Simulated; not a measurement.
# Glassy 65SiO₂-14Al₂O₃-11MgO-11Na₂O (mol %): density of states

Glassy 65SiO₂-14Al₂O₃-11MgO-11Na₂O (mol %). The cell has 117 atoms. It was melted and quenched with a classical force field, then relaxed with the functional used here. A PBE calculation by the program (a plane-wave cutoff of 420 eV and the Γ point alone). The curves show what each element contributes.

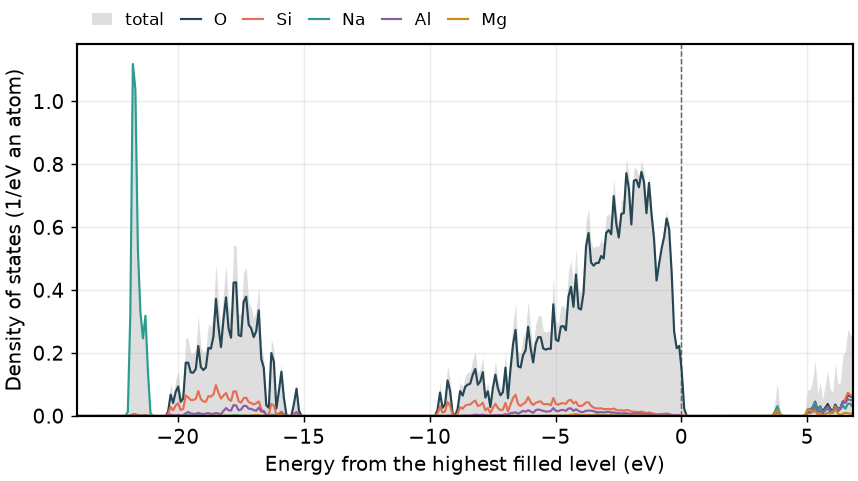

Filled and empty levels are 3.8 eV apart. Only the Γ point was run; other k-points may narrow this a little. The uppermost 1.5 eV of filled states are almost all O p. The coloured curves come from projections on atomic orbitals, which miss part of the empty states. The group between −22.0 and −21.1 eV holds 6 electrons a sodium atom: the Na p shell. The lone peak at 3.8 eV is a single level: the Γ point catches only the bottom of that band, and more k-points would fill the empty stretch above it. PBE as a rule gives too small a gap. This cell is one sample of the disorder; single levels at the edges of the gap, and with them its width, differ from sample to sample.

Measured cost: 33 s on 4 threads of Arm Neoverse V1, shared host (SCF and DOS, PBE, Na8Mg4Al10Si24O71, 117 atoms, k-mesh 1×1×1, cutoff 420 eV).
